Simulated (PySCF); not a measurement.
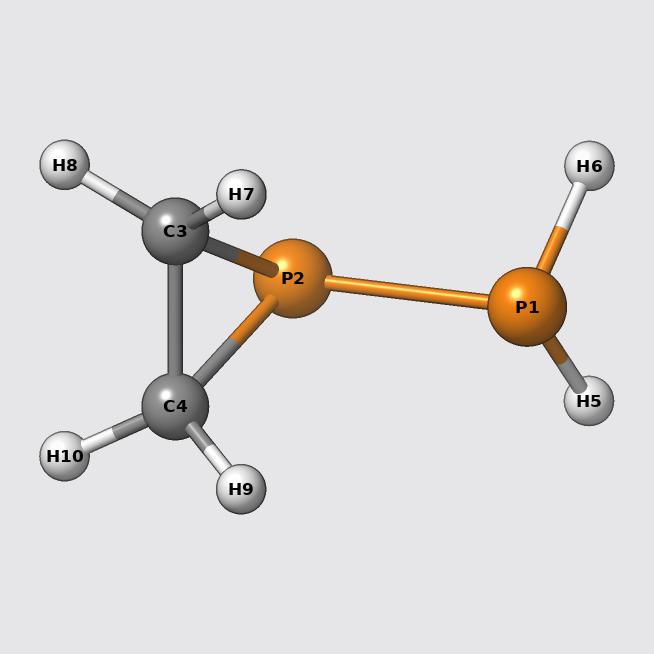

Computed geometry: GFN2-xTB optimisation. No frequency run is at hand to confirm it as a minimum. Properties computed with B3LYP/pcJ-1 indirect spin-spin coupling, non-relativistic, gas phase (PySCF 2.14.0). Isotopes: 13C, 1H, 31P.

Give the spin–spin coupling constants of these pairs, with the number of bonds between them: P1/H6, P2/C3, P1/C4, P2/H8.

| pair | bonds apart | J (Hz) |
| --- | --- | --- |
| P1, H6 | 1 | 186.0 |
| P2, C3 | 1 | −48.1 |
| P1, C4 | 2 | 18.8 |
| P2, H8 | 2 | 24.1 |

The geometry is semi-empirical. Around P such bond lengths and angles can be off by a tenth of an ångström or more and by several degrees, and values that hang on the shape move with them.

Time and hardware: the B3LYP/pcJ-1 indirect spin-spin coupling run behind this (10 atoms in its input) took 20 s on one thread of Arm Neoverse V1, with a peak memory of 0.75 GiB. The host was shared with other jobs.
